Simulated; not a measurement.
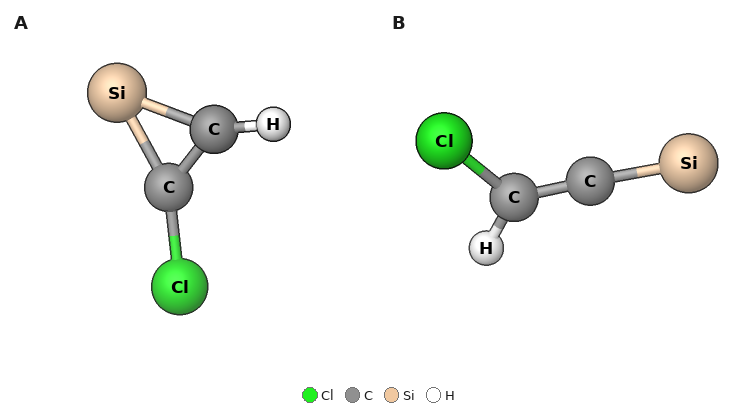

2 stationary structures of one formula. Geometries: PBE0-D4/def2-TZVP. Electronic energies: RHF-CCSD(T) (frozen core)/def2-TZVPP, without zero-point energy. No frequency run is at hand to confirm each as a minimum.

Question: Rank them by energy, lowest first.

Answer: A is lowest (Cs); B lies 17.1 kcal/mol above it (Cs).

Give E(B) − E(A) in kcal/mol at these levels too: PBE0-D4/def2-TZVPP; ωB97M-V/def2-TZVPP; B3LYP-D4/def2-TZVPP; PBE-D4/def2-TZVPP; PBE0-D4/def2-TZVP; r2SCAN-D4/def2-TZVPP; RHF-CCSD(T) (frozen core)/def2-TZVPP.

```tsv
level	E(B) − E(A) (kcal/mol)
PBE0-D4/def2-TZVPP	+20.4
ωB97M-V/def2-TZVPP	+20.6
B3LYP-D4/def2-TZVPP	+15.4
PBE-D4/def2-TZVPP	+16.5
PBE0-D4/def2-TZVP	+20.5
r2SCAN-D4/def2-TZVPP	+17.6
RHF-CCSD(T) (frozen core)/def2-TZVPP	+17.1
```

Cost: 14 timed runs behind this (inputs of 5 atoms) took 1.4 to 22 s of wall time each (median 3.3 s), on 2 threads of Arm Neoverse V2. The hosts were shared, so the times are rough. The program was a development build.
